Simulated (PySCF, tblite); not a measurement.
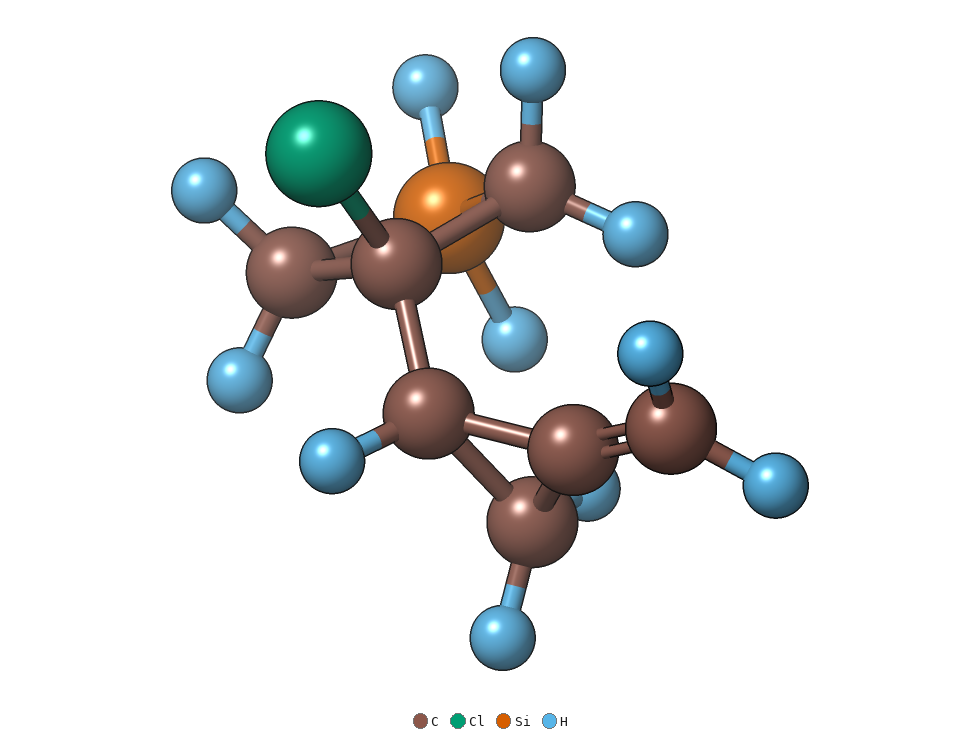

A ball-and-stick model of a molecule. Double and triple bonds are drawn as two and three sticks.

The geometry was computed by an optimisation with GFN2-xTB. A GFN2-xTB frequency run at this geometry shows a minimum.

**Give the formula.**

C7H11ClSi, 20 atoms: 7 carbon, 11 hydrogen, 1 chlorine and 1 silicon.

**Count the bonded pairs by element.**

9 C–H, 7 C–C, 2 C–Si, 2 Si–H, 1 C–Cl.

The parts below concern this one geometry. Atoms keep their numbers from picture to picture.

## Shape

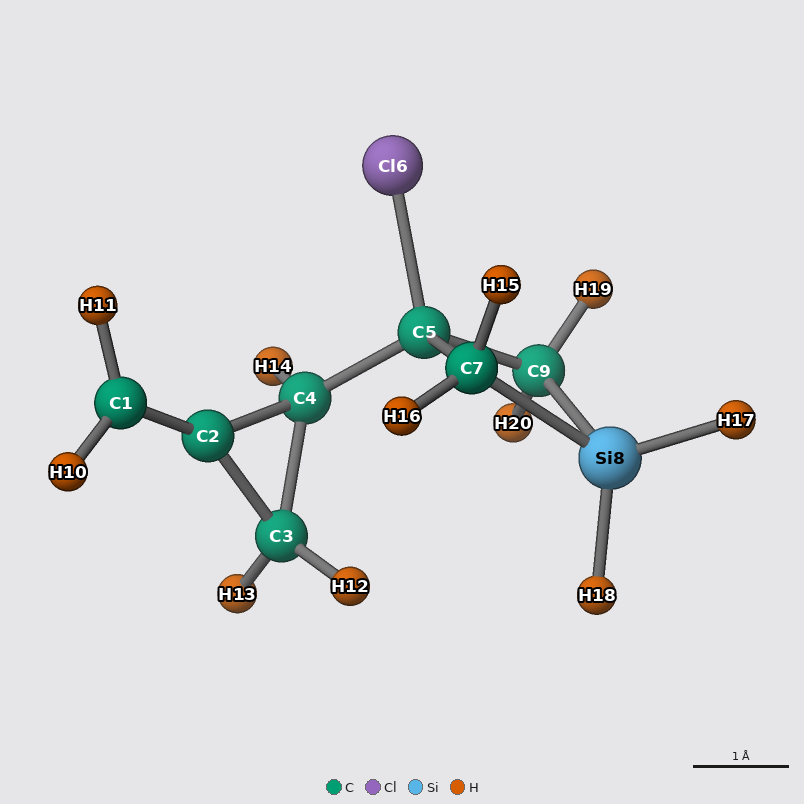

Numbered structure. A GFN2-xTB frequency run at this geometry shows a minimum.

**What is the geometry at C1?**

C1 has 3 neighbours (C2 at 1.31, H10 at 1.08, H11 at 1.08 Å); the arrangement is trigonal planar.

**Describe the coordination of atom 5.**

C5 has 4 neighbours (C4 at 1.51, Cl6 at 1.81, C7 at 1.54, C9 at 1.54 Å); the arrangement is tetrahedral.

**What is the dihedral angle Cl6–C5–C9–Si8?**

130° in size, that is anticlinal.

## Dipole moment

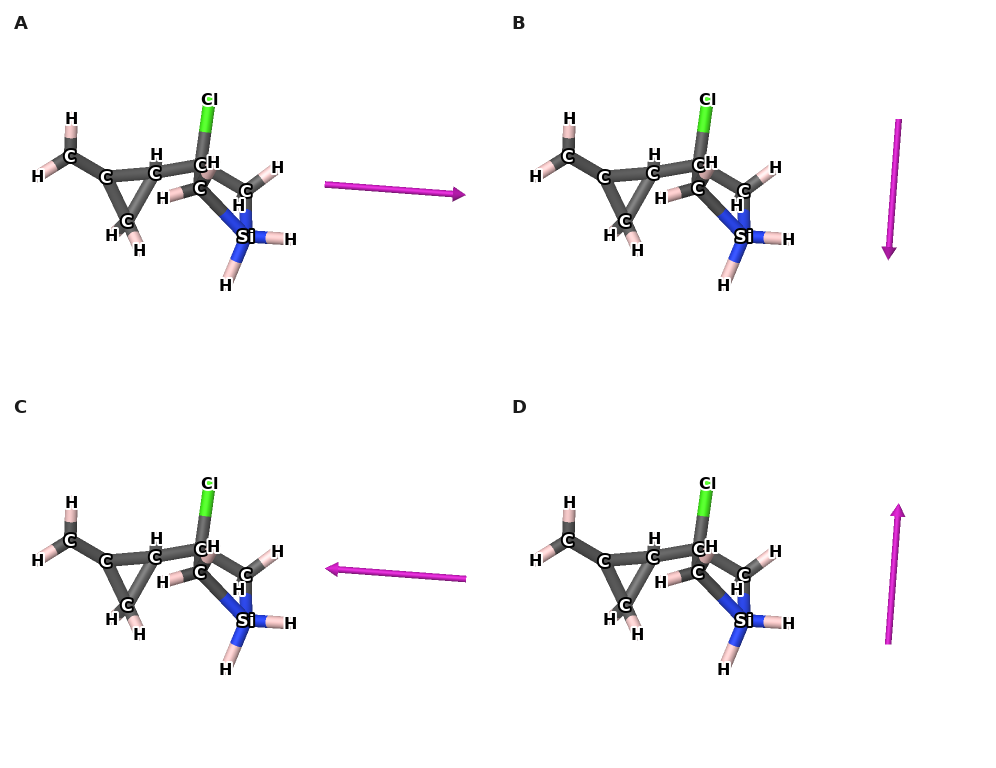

The same molecule four times, each with an arrow. A GFN2-xTB frequency run at this geometry shows a minimum. Method: PBE0/pcSseg-1, gas phase (PySCF 2.14.0).

**Which arrow points along the dipole moment, from the negative to the positive end?**

B. The dipole moment is 2.19 D.

## NMR shielding

The questions are on isotropic NMR shieldings of the C atoms. A GFN2-xTB frequency run at this geometry shows a minimum. Method: GIAO PBE0/pcSseg-1 NMR shielding, non-relativistic, gas phase (PySCF 2.14.0).

**Which C atom is the most shielded (lowest chemical shift)?**

C3 (176.7 ppm).

**Which C atom is the least shielded (highest chemical shift)?**

C2 (46.2 ppm).

**How wide is the range of C shifts?**

130.5 ppm.

Give the isotropic NMR shieldings of the C atoms atom by atom.

```csv
atom,σ (ppm)
C1,73.4
C2,46.2
C3,176.7
C4,155.1
C5,112.4
C7,163.0
C9,153.7
```

## Quadrupole coupling

A GFN2-xTB frequency run at this geometry shows a minimum. Electric field gradients from the ground-state density, PBE0/pcSseg-1 (PySCF 2.14.0), non-relativistic apart from any core potentials.

Give the largest field-gradient component, the quadrupole coupling constant and the asymmetry for 35Cl at Cl6 (Q = −81.7 mb), 2H at H10 (Q = 2.86 mb), 2H at H11 (Q = 2.86 mb), 2H at H12 (Q = 2.86 mb), 2H at H13 (Q = 2.86 mb).

| atom | V_zz (a.u.) | e²qQ/h (MHz) | η |
| --- | --- | --- | --- |
| Cl6 | 3.693 | −70.9 | 0.01 |
| H10 | 0.334 | 0.224 | 0.04 |
| H11 | 0.334 | 0.224 | 0.04 |
| H12 | 0.329 | 0.221 | 0.07 |
| H13 | 0.329 | 0.221 | 0.07 |

## Charges

The questions are on ESP-fitted charges. A GFN2-xTB frequency run at this geometry shows a minimum. Properties computed with PBE0/pcSseg-1, gas phase (PySCF 2.14.0).

List the ESP-fitted charges.

```csv
atom,value (e)
C1,−0.48
C2,0.11
C3,−0.23
C4,−0.17
C5,0.11
Cl6,−0.17
C7,−0.37
Si8,0.46
C9,−0.41
H10,0.19
H11,0.19
H12,0.12
H13,0.13
H14,0.15
H15,0.14
H16,0.13
H17,−0.09
H18,−0.10
H19,0.14
H20,0.13
```

The geometry is semi-empirical. Around Si such bond lengths and angles can be off by a tenth of an ångström or more and by several degrees, and values that hang on the shape move with them.

Wall times with 20 atoms in the input: PBE0/pcSseg-1 NMR shielding in PySCF, 1.8 min, on one thread of Arm Neoverse N1. Each time covers all that its run computed. The hosts were shared, so the times are rough.
